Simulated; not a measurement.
**ReRu: a trial structure relaxed**

Where does this trial cell of ReRu go when cell and atoms are let free?

Computed with an electronic-structure code (DFT PBE, scalar-relativistic, plane waves, PAW, unless a step's input says otherwise).

**1. The system as given**

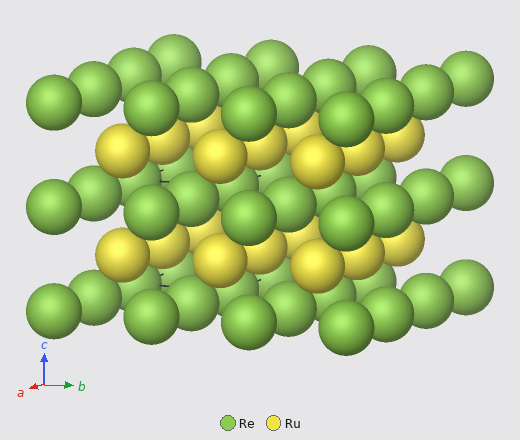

Start, viewed slightly off an axis; rhenium green, ruthenium yellow. 3×3×2 cells are drawn. Atoms on the faces are drawn again on the opposite ones.

As a file:

```cif
data_structure
_symmetry_space_group_name_H-M 'P 1'
_symmetry_Int_Tables_number 1
_cell_length_a 3.0162
_cell_length_b 3.0162
_cell_length_c 3.0162
_cell_angle_alpha 90.000
_cell_angle_beta 90.000
_cell_angle_gamma 90.000
_cell_volume 27.44
loop_
_atom_site_label
_atom_site_type_symbol
_atom_site_fract_x
_atom_site_fract_y
_atom_site_fract_z
_atom_site_occupancy
Re1 Re 0.00000 0.00000 0.00000 1
Ru1 Ru 0.50000 0.50000 0.50000 1
```

Recipe of the guess: ordered superstructure of bcc (Pm-3m, No. 221). Its size is a rough estimate.

**2. A first look at the guess**

Contents of input.yaml:

```yaml
crystal:
  lattice:
    - [3.01620706, 0.0, 0.0]
    - [0.0, 3.01620706, 0.0]
    - [0.0, 0.0, 3.01620706]
  atoms:
    - { symbol: Re, position: [0.0, 0.0, 0.0] }
    - { symbol: Ru, position: [0.5, 0.5, 0.5] }
basis:
  ecutwfc: 420
kpoints:
  mp_grid: { grid: [6, 6, 6] }
hamiltonian:
  xc: pbe
scf:
  occupations: { method: gaussian, width: 0.1 }
  lower_state_search: "off"
output:
  forces: true
  stress: true
  eigenvalues: true
```

Launch:

```bash
$ dft run input.yaml --threads 1 --pin off --max-ram 2048MiB --backend cpu --events-out ev --progress --plain --runs-dir out
```

Output (excerpt; [...] marks lines left out):

```text
[...]
SCF converged after 7 iterations
Free energy (F): -16745.480278 eV
[...]
E sigma→0 (E₀):  -16745.467182 eV
Entropy (-TS):   -0.026192 eV (-13.096 meV/atom)
Fermi energy:    25.258095 eV
[...]
--- Forces (eV/Å), atoms counted from 1 ---
  atom   1  Re    -0.00000000    -0.00000000    -0.00000000
  atom   2  Ru     0.00000000    -0.00000000     0.00000000
[...]
--- Stress (GPa, compression-positive) ---
       25.322501       0.000000       0.000000
        0.000000      25.322501       0.000000
        0.000000       0.000000      25.322501
  P = ⅓ Tr σ = 25.3225 GPa (253.225 kbar)
--- Band table (eV; the first three rows and the last of 20) ---
  k-point 0: bands = ["-55.1105", "-48.0840", "-18.1892", "-18.1892", "-18.1892", "-16.7593", "-16.7593", "-16.7593", "15.4684", "18.0676", "18.0676", "22.1953", "22.1953", "22.1953", "25.5206", "25.5206", "28.2400", "28.2400", "28.2400", "34.0654"]
[...]
```

Wall time 1.9 s (1 thread of Arm Neoverse N1, shared host); peak memory 0.39 GiB.

The probe gives pressure 25.3 GPa, largest force 0.00 eV/Å, gap on this mesh none (metal). A cheap, loose relaxation comes first.

**3. Coarse relaxation**

Edit input.yaml of step 2 so:

```diff
@@ -21 +21,6 @@
   eigenvalues: true
+relax:
+  adjacent_minimum: "off"
+  f_tol: 0.04
+  max_steps: 70
+  cell: { stress_tol: 0.4 }
```

Launch:

```bash
$ dft run input.yaml --threads 1 --pin off --max-ram 2048MiB --backend cpu --events-out ev --progress --plain --runs-dir out
```

Output:

```text
Warning: RAYON_NUM_THREADS=1 ignored (pool sized by the plan → 1); use --threads N
Engine: dft, aarch64-unknown-linux-gnu
Pseudopotentials: kind: paw
Pseudopotential: Re, paw, valence charge 15, recommended cutoff 420 eV (normal), Re.paw
Pseudopotential: Ru, paw, valence charge 16, recommended cutoff 420 eV (normal), Ru.paw
Functional definition: PBE
  parameter kappa = 0.804
  parameter beta = 0.06672455060314922
  exchange = pbe_x(kappa = kappa, mu = beta*pi^2/3)
  correlation = pbe_c(beta = beta)
Crystal: 2 atoms, lattice volume = 27.440 Å³
Basis set: ecut = 420 eV, 515 PW (Γ), exchange–correlation on 48×48×48 points (8 copies of the dense FFT grid, shifted against one another)
Bands: 20, of which v1, the nominal top of the filled ones, is band 16 counted from 1 (15 counted from 0)
Symmetry: 48 space group operations
Space group: Pm-3m (ITA 221), of the structure as read, at distance tolerance 3.0e-5 Å
k-points: 20 of 216
Non-local potential: Re, projectors of the file, l = 0: 3, l = 1: 2, l = 2: 2, l = 3: 1
Non-local potential: Ru, projectors of the file, l = 0: 3, l = 1: 2, l = 2: 2, l = 3: 1
PAW form: soft (Blöchl's): semilocal exchange-correlation on the pseudo side does not see the compensation charge
PAW one-centre angular grid: Re, 590 points (default); XC on 64 Gauss nodes
PAW one-centre angular grid: Ru, 590 points (default); XC on 64 Gauss nodes
Initial density: superposition of atomic densities (neutral atoms: chi_scale 0, normalization atom), corrected by the library's trained network
Initial wavefunctions: pseudopotential atomic-orbital guess
Functional: x = pbe(κ = 0.804, μ = 0.2195149727645171), c = pbe(β = 0.06672455060314922)
SCF iter   1: F=—  HF=-16745.508897 eV  |F-HF|=—  |Δ(HF+E_count)|=         —  Δρ=2.72e-2  dr2=3.09e-1  ethr=1.77e-3  ⟨swp⟩=5.1  Hψ=1719  notcnv=0
preconditioner: auto → none  [metal: Δε(μ)=0.047 eV  Ē_g=6.426 eV  σ=0.100 eV  W_gap=0.25  n_scr=6 (ndim 8)  ℏωp=27.5 eV  f_vac=0.000  D(μ)=3.67/eV (n_scr^D=56)  sad-step TF]
SCF iter   2: F=—  HF=-16745.495107 eV  |F-HF|=—  |Δ(HF+E_count)|=   1.38e-2  Δρ=1.88e-2  dr2=1.67e-1  ethr=9.95e-4  ⟨swp⟩=1.0  Hψ=560  notcnv=0
SCF iter   3: F=—  HF=-16745.480420 eV  |F-HF|=—  |Δ(HF+E_count)|=   1.47e-2  Δρ=3.89e-3  dr2=8.17e-4  ethr=5.38e-4  ⟨swp⟩=1.4  Hψ=417  notcnv=0  defer=1
SCF iter   4: F=—  HF=-16745.480354 eV  |F-HF|=—  |Δ(HF+E_count)|=   6.62e-5  Δρ=9.03e-4  dr2=1.81e-4  ethr=2.63e-6  ⟨swp⟩=2.0  Hψ=694  notcnv=0
SCF iter   5: F=—  HF=-16745.480285 eV  |F-HF|=—  |Δ(HF+E_count)|=   6.91e-5  Δρ=2.60e-4  dr2=2.29e-5  ethr=5.85e-7  ⟨swp⟩=2.0  Hψ=656  notcnv=0  defer=1
SCF iter   6: F=—  HF=-16745.480277 eV  |F-HF|=—  |Δ(HF+E_count)|=   7.39e-6  Δρ=2.59e-5  dr2=4.56e-8  ethr=3.23e-10  ⟨swp⟩=4.7  Hψ=1768  notcnv=0
SCF iter   7: F=-16745.480278 eV  HF=-16745.480278 eV  |F-HF|=1.42e-8  |Δ(HF+E_count)|=   1.96e-8  Δρ=7.22e-6  dr2=1.60e-8  ethr=1.47e-10  ⟨swp⟩=2.0  Hψ=1222  notcnv=0
SCF 1 converged in 7 iterations: F = -16745.480278 eV  dr2 = 1.60e-8
relax step   1: F+E_penalty+E_count = -16745.48027750 eV  Δ(F+E_penalty+E_count) = +0.000e0 eV  max|allowed force component| = 1.361e-29 eV/Å  Δτ_max = 0.0000 Å  P = +25.323 GPa  Ω = 27.440 Å³  (7 SCF iters, dr2 threshold 1.00e-7 eV, accepted)
Crystal: 2 atoms, lattice volume = 31.652 Å³
Basis set: ecut = 420 eV, 619 PW (Γ), exchange–correlation on 48×48×48 points (8 copies of the dense FFT grid, shifted against one another)
Initial density: handed on by an earlier stage of this run
Initial wavefunctions: those handed on with the density
SCF iter   1: F=—  HF=-16745.584085 eV  |F-HF|=—  |Δ(HF+E_count)|=         —  Δρ=5.05e-2  dr2=1.46e0  ethr=3.10e-3  ⟨swp⟩=4.1  Hψ=1524  notcnv=0
preconditioner: auto → none  [metal: Δε(μ)=0.087 eV  Ē_g=5.407 eV  σ=0.100 eV  W_gap=0.46  n_scr=6 (ndim 8)  ℏωp=25.6 eV  f_vac=0.000  D(μ)=4.58/eV (n_scr^D=80)]
SCF iter   2: F=—  HF=-16745.487046 eV  |F-HF|=—  |Δ(HF+E_count)|=   9.70e-2  Δρ=1.67e-2  dr2=1.82e-1  ethr=3.10e-3  ⟨swp⟩=1.2  Hψ=565  notcnv=0  defer=1
SCF iter   3: F=—  HF=-16745.472849 eV  |F-HF|=—  |Δ(HF+E_count)|=   1.42e-2  Δρ=4.13e-3  dr2=3.86e-3  ethr=5.86e-4  ⟨swp⟩=1.1  Hψ=400  notcnv=0  defer=2
SCF iter   4: F=—  HF=-16745.472559 eV  |F-HF|=—  |Δ(HF+E_count)|=   2.91e-4  Δρ=1.09e-3  dr2=9.17e-5  ethr=1.25e-5  ⟨swp⟩=1.9  Hψ=526  notcnv=0  defer=2
SCF iter   5: F=—  HF=-16745.472557 eV  |F-HF|=—  |Δ(HF+E_count)|=   2.33e-6  Δρ=6.58e-5  dr2=9.82e-7  ethr=2.96e-7  ⟨swp⟩=1.9  Hψ=465  notcnv=0  defer=2
SCF iter   6: F=-16745.472557 eV  HF=-16745.472557 eV  |F-HF|=9.37e-8  |Δ(HF+E_count)|=   1.77e-7  Δρ=1.98e-5  dr2=1.24e-7  ethr=6.45e-10  ⟨swp⟩=5.2  Hψ=1731  notcnv=0
SCF 2 converged in 6 iterations: F = -16745.472557 eV  dr2 = 1.24e-7
relax step   2: F+E_penalty+E_count = -16745.47255669 eV  Δ(F+E_penalty+E_count) = +7.721e-3 eV  max|allowed force component| = 7.691e-30 eV/Å  Δτ_max = 0.0000 Å  P = -19.688 GPa  Ω = 31.652 Å³  energy of the carried Pulay correction = -3.277e-3 eV  (6 SCF iters, dr2 threshold 2.00e-7 eV, rejected (line search))
Crystal: 2 atoms, lattice volume = 29.443 Å³
Basis set: ecut = 420 eV, 587 PW (Γ), exchange–correlation on 48×48×48 points (8 copies of the dense FFT grid, shifted against one another)
iter 1 solved again at ethr=8.77e-4 eV; its pass at ethr=3.10e-3 eV (dr2=2.72e-1 eV) is discarded
SCF iter   1: F=—  HF=-16745.645765 eV  |F-HF|=—  |Δ(HF+E_count)|=         —  Δρ=2.32e-2  dr2=2.72e-1  ethr=8.77e-4  ⟨swp⟩=1.0  Hψ=2032  notcnv=0
preconditioner: auto → none  [metal: Δε(μ)=0.057 eV  Ē_g=5.876 eV  σ=0.100 eV  W_gap=0.29  n_scr=6 (ndim 8)  ℏωp=26.5 eV  f_vac=0.000  D(μ)=4.35/eV (n_scr^D=80)]
SCF iter   2: F=—  HF=-16745.625865 eV  |F-HF|=—  |Δ(HF+E_count)|=   1.99e-2  Δρ=7.55e-3  dr2=3.28e-2  ethr=8.77e-4  ⟨swp⟩=1.4  Hψ=409  notcnv=0
SCF iter   3: F=—  HF=-16745.623153 eV  |F-HF|=—  |Δ(HF+E_count)|=   2.71e-3  Δρ=1.93e-3  dr2=9.12e-4  ethr=1.06e-4  ⟨swp⟩=1.0  Hψ=400  notcnv=0
SCF iter   4: F=—  HF=-16745.623084 eV  |F-HF|=—  |Δ(HF+E_count)|=   6.85e-5  Δρ=5.33e-4  dr2=1.80e-5  ethr=2.94e-6  ⟨swp⟩=2.0  Hψ=545  notcnv=0
SCF iter   5: F=—  HF=-16745.623075 eV  |F-HF|=—  |Δ(HF+E_count)|=   8.94e-6  Δρ=5.08e-5  dr2=8.91e-7  ethr=5.81e-8  ⟨swp⟩=2.4  Hψ=628  notcnv=0
SCF iter   6: F=—  HF=-16745.623076 eV  |F-HF|=—  |Δ(HF+E_count)|=   1.18e-6  Δρ=1.21e-5  dr2=4.53e-8  ethr=2.88e-9  ⟨swp⟩=1.3  Hψ=471  notcnv=0
SCF iter   7: F=-16745.623076 eV  HF=-16745.623076 eV  |F-HF|=7.28e-11  |Δ(HF+E_count)|=   2.30e-9  Δρ=1.11e-6  dr2=1.82e-10  ethr=4.13e-12  ⟨swp⟩=3.2  Hψ=1514  notcnv=0
SCF 3 converged in 7 iterations: F = -16745.623076 eV  dr2 = 1.82e-10
relax step   3: F+E_penalty+E_count = -16745.62307634 eV  Δ(F+E_penalty+E_count) = -1.428e-1 eV  max|allowed force component| = 6.574e-30 eV/Å  Δτ_max = 0.0000 Å  P = -0.571 GPa  Ω = 29.443 Å³  energy of the carried Pulay correction = -1.619e-3 eV  (7 SCF iters, accepted)
Crystal: 2 atoms, lattice volume = 29.391 Å³
iter 1 solved again at ethr=6.33e-7 eV; its pass at ethr=3.10e-3 eV (dr2=1.96e-4 eV) is discarded
SCF iter   1: F=—  HF=-16745.623231 eV  |F-HF|=—  |Δ(HF+E_count)|=         —  Δρ=6.28e-4  dr2=1.98e-4  ethr=6.33e-7  ⟨swp⟩=1.9  Hψ=1641  notcnv=0
preconditioner: auto → none  [metal: Δε(μ)=0.013 eV  Ē_g=5.899 eV  σ=0.100 eV  W_gap=0.07  n_scr=6 (ndim 8)  ℏωp=26.5 eV  f_vac=0.000  D(μ)=5.49/eV (n_scr^D=92)]
SCF iter   2: F=—  HF=-16745.623215 eV  |F-HF|=—  |Δ(HF+E_count)|=   1.56e-5  Δρ=2.33e-4  dr2=3.17e-5  ethr=6.33e-7  ⟨swp⟩=1.0  Hψ=400  notcnv=0
SCF iter   3: F=—  HF=-16745.623213 eV  |F-HF|=—  |Δ(HF+E_count)|=   2.49e-6  Δρ=6.26e-5  dr2=1.37e-6  ethr=1.02e-7  ⟨swp⟩=1.0  Hψ=400  notcnv=0
iter 4 did not close the SCF: its close was put off for the readings that it lacked (scf_convergence_deferred on its scf_iter line)
SCF iter   4: F=-16745.623213 eV  HF=-16745.623213 eV  |F-HF|=4.44e-9  |Δ(HF+E_count)|=   9.58e-8  Δρ=1.53e-5  dr2=1.64e-8  ethr=4.42e-9  ⟨swp⟩=1.4  Hψ=411  notcnv=0
iter 5 did not close the SCF: its close was put off for the readings that it lacked (scf_convergence_deferred on its scf_iter line)
SCF iter   5: F=-16745.623213 eV  HF=-16745.623213 eV  |F-HF|=5.82e-11  |Δ(HF+E_count)|=   1.00e-9  Δρ=1.12e-6  dr2=1.76e-10  ethr=5.29e-11  ⟨swp⟩=2.0  Hψ=696  notcnv=0
SCF iter   6: F=-16745.623213 eV  HF=-16745.623213 eV  |F-HF|=1.09e-11  |Δ(HF+E_count)|=  2.55e-11  Δρ=1.35e-7  dr2=6.98e-12  ethr=1.00e-12  ⟨swp⟩=1.0  Hψ=1161  notcnv=0
SCF 4 converged in 6 iterations: F = -16745.623213 eV  dr2 = 6.98e-12
relax step   4: F+E_penalty+E_count = -16745.62321289 eV  Δ(F+E_penalty+E_count) = -1.366e-4 eV  max|allowed force component| = 5.062e-30 eV/Å  Δτ_max = 0.0000 Å  P = -0.011 GPa  Ω = 29.391 Å³  energy of the carried Pulay correction = -1.578e-3 eV  (6 SCF iters, dr2 threshold 2.00e-7 eV, accepted)
Initial wavefunctions: pseudopotential atomic-orbital guess (no wavefunctions were taken with the density)
iter 1 solved again at ethr=3.21e-8 eV; its pass at ethr=3.10e-3 eV (dr2=9.95e-6 eV) is discarded
SCF iter   1: F=—  HF=-16745.624609 eV  |F-HF|=—  |Δ(HF+E_count)|=         —  Δρ=2.52e-4  dr2=2.23e-6  ethr=3.21e-8  ⟨swp⟩=3.0  Hψ=2785  notcnv=0
preconditioner: auto → none  [metal: Δε(μ)=0.017 eV  Ē_g=5.899 eV  σ=0.100 eV  W_gap=0.10  n_scr=6 (ndim 8)  ℏωp=26.5 eV  f_vac=0.000  D(μ)=5.50/eV (n_scr^D=92)]
SCF iter   2: F=—  HF=-16745.624611 eV  |F-HF|=—  |Δ(HF+E_count)|=   2.25e-6  Δρ=1.20e-4  dr2=4.35e-7  ethr=7.21e-9  ⟨swp⟩=2.5  Hψ=549  notcnv=0
SCF iter   3: F=—  HF=-16745.624613 eV  |F-HF|=—  |Δ(HF+E_count)|=   1.72e-6  Δρ=1.22e-5  dr2=1.20e-8  ethr=1.40e-9  ⟨swp⟩=2.2  Hψ=662  notcnv=0
iter 4 did not close the SCF: its close was put off for the readings that it lacked (scf_convergence_deferred on its scf_iter line)
SCF iter   4: F=-16745.624613 eV  HF=-16745.624613 eV  |F-HF|=7.24e-10  |Δ(HF+E_count)|=   1.87e-8  Δρ=3.36e-6  dr2=1.01e-9  ethr=3.87e-11  ⟨swp⟩=2.6  Hψ=696  notcnv=0
iter 5 did not close the SCF: its close was put off for the readings that it lacked (scf_convergence_deferred on its scf_iter line)
SCF iter   5: F=-16745.624613 eV  HF=-16745.624613 eV  |F-HF|=1.82e-11  |Δ(HF+E_count)|=   1.17e-9  Δρ=6.90e-7  dr2=3.66e-11  ethr=3.27e-12  ⟨swp⟩=1.0  Hψ=400  notcnv=0
SCF iter   6: F=-16745.624613 eV  HF=-16745.624613 eV  |F-HF|=0.00e0  |Δ(HF+E_count)|=  2.55e-11  Δρ=6.34e-8  dr2=4.11e-13  ethr=1.00e-12  ⟨swp⟩=2.2  Hψ=1187  notcnv=0
SCF 5 converged in 6 iterations: F = -16745.624613 eV  dr2 = 4.11e-13
relax step   5: F+E_penalty+E_count = -16745.62461253 eV  Δ(F+E_penalty+E_count) = -1.400e-3 eV  max|allowed force component| = 6.311e-30 eV/Å  Δτ_max = 0.0000 Å  P = -0.028 GPa  Ω = 29.391 Å³  stress off target by 2.83e-2 GPa  SCF on the basis re-selected at this cell (its energy is not comparable with the rows above)  (6 SCF iters)
basis re-selected at this cell: Δ(F+E_penalty+E_count) = -1.400e-3 eV, ΔP = -0.018 GPa vs the last step (what re-selecting the basis moved, of the pressure what is left beyond the Pulay correction that the steps carried, after the strain that the cell walked since its last selection, with what the two solves' SCF thresholds leave and, on support functions, any second-order correction that the steps lacked; it is no measure of the basis error at this ecutwfc). This SCF's stress stands 2.83e-2 GPa from its target on what of the cell is left free (relax.cell.stress_tol is 4.00e-1 GPa) and its largest allowed force component is 6.31e-30 eV/Å (relax.f_tol is 4.00e-2 eV/Å): within both
SCF converged after 6 iterations
Free energy (F): -16745.624613 eV
Harris-Foulkes:  -16745.624613 eV  (|F-HF|=0.00e0)
Internal energy: -16745.597130 eV  (E = F + TS)
E sigma→0 (E₀):  -16745.610871 eV
Entropy (-TS):   -0.027483 eV (-13.741 meV/atom)
Fermi energy:    23.274117 eV
--- Per-component energies (eV) ---
  E_band       = -151.183949
  E_kinetic    = 1053.022454
  E_local      = -2102.680164  (includes V_loc(G=0)·N_el)
  E_nonlocal   = 393.261096
  E_hartree    = 706.127229
  E_xc         = -593.268695
  E_vxc        = -541.698821  (∫ρ·V_xc dr)
  E_paw        = -12120.042264  (= ΣΔE_a)
  E_vpaw       = -365.342693  (= ΣTr[D̂ρ^β])
  E_aug_tail   = -0.000261  (compensation charges beyond the density's cutoff)
  E_ewald      = -4082.016524
  E_smearing   = -0.027483  (= −TS)
  E_closure    = -0.000000  (closes the sum)
  Σ components = -16745.624613   (vs F -16745.624613, Δ=0.00e0)
--- Forces (eV/Å), atoms counted from 1 ---
  atom   1  Re    -0.00000000     0.00000000    -0.00000000
  atom   2  Ru    -0.00000000     0.00000000     0.00000000
  max |Σ_I F_I| component: 1.26e-29 eV/Å
--- Stress (GPa, compression-positive) ---
       -0.028276       0.000000      -0.000000
        0.000000      -0.028276      -0.000000
       -0.000000      -0.000000      -0.028276
  P = ⅓ Tr σ = -0.0283 GPa (-0.283 kbar)
--- Band table (eV; the first three rows and the last of 20) ---
  k-point 0: bands = ["-57.1123", "-49.9305", "-19.9898", "-19.9898", "-19.9898", "-18.7812", "-18.7812", "-18.7812", "13.9547", "16.7617", "16.7617", "20.4923", "20.4923", "20.4923", "23.5297", "23.5297", "25.9524", "25.9524", "25.9524", "31.6558"]
  k-point 1: bands = ["-57.1099", "-49.9287", "-20.0007", "-19.9612", "-19.9612", "-18.8615", "-18.8062", "-18.8062", "14.5737", "17.0864", "17.2331", "20.4787", "20.4787", "20.7460", "22.8541", "23.7764", "24.6504", "24.6504", "25.5014", "29.8037"]
  k-point 2: bands = ["-57.1052", "-49.9251", "-20.0164", "-19.8998", "-19.8998", "-19.0264", "-18.8604", "-18.8604", "16.1552", "18.0299", "18.1612", "20.5973", "20.5973", "21.2750", "21.4380", "22.8044", "22.8044", "24.2955", "24.4362", "26.9865"]
  k-point 19: bands = ["-57.0865", "-49.9030", "-19.9949", "-19.9949", "-19.9949", "-19.0762", "-19.0762", "-19.0762", "19.2142", "19.2142", "19.2142", "19.4700", "19.4700", "19.4700", "23.2908", "23.2908", "25.3455", "25.3455", "30.1667", "31.5904"]
--- Relaxed structure (4 steps of the walk, 3 accepted, 1 SCFs on fresh bases) ---
  F+E_penalty+E_count = -16745.62461253 eV   max|allowed force component| = 6.311e-30 eV/Å   (the final SCF, on the basis selected at the relaxed cell)
  cell:  # Å, volume = 29.3906 Å³
    - [3.086050515024399, 7.703719777548943e-34, -1.2839532962581572e-34]
    - [7.703719777548943e-34, 3.086050515024399, 1.2839532962581572e-34]
    - [-1.2839532962581572e-34, 1.2839532962581572e-34, 3.086050515024399]
  atoms:
    - { symbol: Re, position: [-4.3857743214142286e-48, -1.1342519796760937e-49, 0.0] }
    - { symbol: Ru, position: [0.5, 0.5, 0.5] }
```

Wall time 8.9 s (1 thread of Arm Neoverse N1, shared host); peak memory 0.41 GiB.

Relaxation path:

| step | E - E(step 1) (eV/cell) | largest force component (eV/Å) | pressure (GPa) | volume (Å³) |
| --- | --- | --- | --- | --- |
| 1 | 0.0000 | 0.0000 | 25.32 | 27.44 |
| 2 | 0.0077 | 0.0000 | -19.69 | 31.65 |
| 3 | -0.1428 | 0.0000 | -0.57 | 29.44 |
| 4 | -0.1429 | 0.0000 | -0.01 | 29.39 |
| 5 | -0.1443 | 0.0000 | -0.03 | 29.39 |

Step 1 is the start. Step 5 repeats the geometry before it on a plane-wave basis chosen anew for that cell, so its energy need not be comparable with the rows above. Step 2 was tried and not accepted.

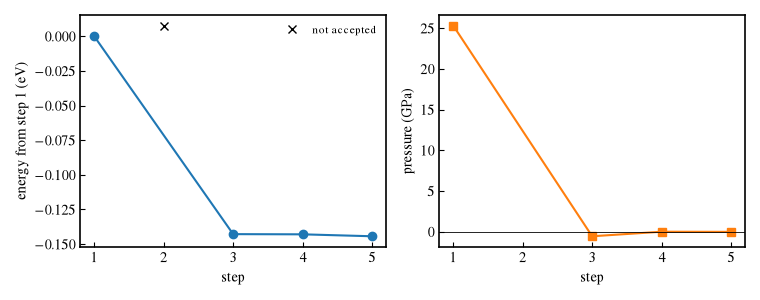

Energy and pressure along the relaxation.

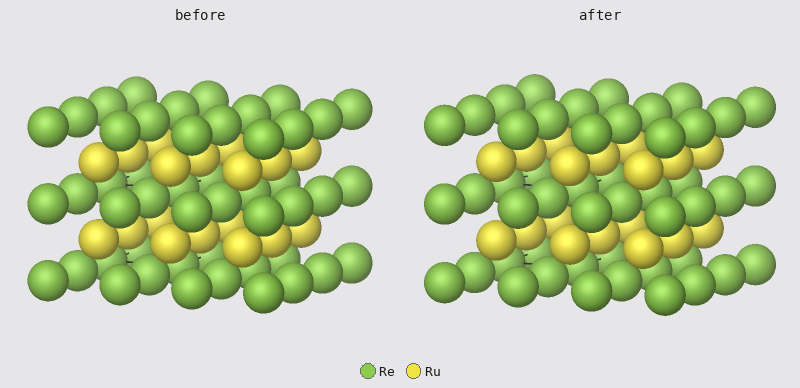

Before and after, at one scale. The change is too small to see at this scale.

|  | before | after | change |
| --- | --- | --- | --- |
| a (Å) | 3.016 | 3.086 | +2.3 % |
| b (Å) | 3.016 | 3.086 | +2.3 % |
| c (Å) | 3.016 | 3.086 | +2.3 % |
| volume (Å³/atom) | 13.72 | 14.70 | +7.1 % |
| shortest distance (Å) | 2.612 | 2.673 | +2.3 % |
| space group (0.01 Å) | Pm-3m | Pm-3m | same |

Forces and stress were held to the start's 48 operations: a distortion of lower symmetry was not tested.

**4. Spin check on a coarse mesh**

Contents of input.yaml:

```yaml
crystal:
  lattice:
    - [3.086050515, 0.0, 0.0]
    - [0.0, 3.086050515, 0.0]
    - [0.0, 0.0, 3.086050515]
  atoms:
    - { symbol: Re, position: [0.0, 0.0, 0.0], spin: 1.0 }
    - { symbol: Ru, position: [0.5, 0.5, 0.5], spin: 1.0 }
basis:
  ecutwfc: 420
kpoints:
  mp_grid: { grid: [6, 6, 6] }
hamiltonian:
  xc: pbe
scf:
  occupations: { method: gaussian, width: 0.1 }
  lower_state_search: "off"
output:
  forces: true
  stress: true
  eigenvalues: true
  populations: true
magnetization:
  spin_polarized: true
```

Launch:

```bash
$ dft run input.yaml --threads 1 --pin off --max-ram 2048MiB --backend cpu --events-out ev --progress --plain --runs-dir out
```

Output (excerpt; [...] marks lines left out):

```text
[...]
SCF converged after 16 iterations
Magnetization: 0.7710 μB (15.8855 up, 15.1145 down)
Absolute magnetization: 0.7750 μB (∫|ρ↑−ρ↓|, with the PAW one-centre terms)
Spin contamination: 0.0105 ħ² per cell (⟨S²⟩ above its minimum at these occupations)
Per-site moments (μB) at R_I (Å): [(0.19940400429784946, 1.1024467341327207), (0.5202948446460218, 1.1024467341327207)]
Free energy (F): -16745.637037 eV
[...]
E sigma→0 (E₀):  -16745.628383 eV
Entropy (-TS):   -0.017307 eV (-8.654 meV/atom)
Fermi energy:    23.278591 eV
[...]
--- Forces (eV/Å), atoms counted from 1 ---
  atom   1  Re    -0.00000000     0.00000000    -0.00000000
  atom   2  Ru     0.00000000    -0.00000000    -0.00000000
[...]
--- Stress (GPa, compression-positive) ---
        0.531594       0.000000       0.000000
        0.000000       0.531594       0.000000
        0.000000       0.000000       0.531594
  P = ⅓ Tr σ = 0.5316 GPa (5.316 kbar)
--- Band table (eV; the first three rows and the last of 40) ---
  k-point 0 ↑: bands = ["-57.1705", "-50.1073", "-20.1683", "-20.1683", "-20.1683", "-18.8665", "-18.8665", "-18.8665", "13.9126", "16.6314", "16.6314", "20.3860", "20.3860", "20.3860", "23.3464", "23.3464", "25.8438", "25.8438", "25.8438", "31.6106", "31.6106"]
[...]
--- Löwdin populations: 2 sites ---
  site symbol       q [e]    m [muB]
     0     Re     14.7567     0.2479
     1     Ru     15.9888     0.5292
  spilling = 0.008211 (of n_electrons = 31.000000)
```

It took 5.9 s on 1 thread of Arm Neoverse N1, shared host; peak memory 0.38 GiB.

Site by site:

```tsv
atom	moment in the atom's sphere (μB)	Löwdin electrons
Re1	0.20	14.76
Ru2	0.52	15.99
```

The Löwdin counts miss 0.25 of the 31 electrons, which the atomic orbitals do not span, so they are no charges.

The same cell is solved with trial moments on Re and Ru. The largest site moment that stays is 0.52 μB and the cell's total 0.77 μB. The workflow keeps spin only above 0.25 μB on a site, so spin is kept from here on.

(Part 1 of 2 ends here.)
